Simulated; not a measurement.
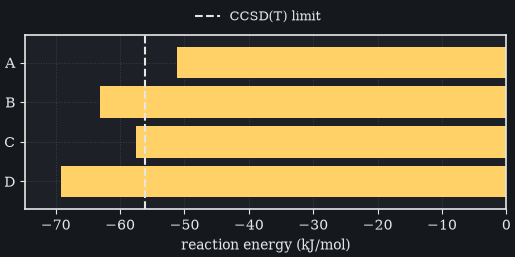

Electronic reaction energy of AlBH₃OF (O[BH][AlH][F]) + H₂ ([H][H]) → AlH₂F ([F][AlH2]) + BH₃O (BO) (SMILES in brackets) at several levels (functionals in def2-TZVPP unless a basis is named), isolated molecules at PBE0-D4 triple-zeta geometries, minima by their frequencies, no zero-point or thermal terms. The line is frozen-core CCSD(T) at the basis limit (MP2 extrapolated from triple and quadruple zeta, plus CCSD(T) less MP2 in a smaller set). No dispersion term is added to BHLYP. The distance of SCS-MP2/def2-QZVPP to the limit includes basis error.

**The letters stand for BHLYP, HSE06-D4, SCS-MP2/def2-QZVPP and ωB97X-V. Which is which?**

A: HSE06-D4 (−51.2 kJ/mol); B: SCS-MP2/def2-QZVPP (−63.2 kJ/mol); C: ωB97X-V (−57.5 kJ/mol); D: BHLYP (−69.3 kJ/mol).

Caveats: one conformer of each flexible molecule.
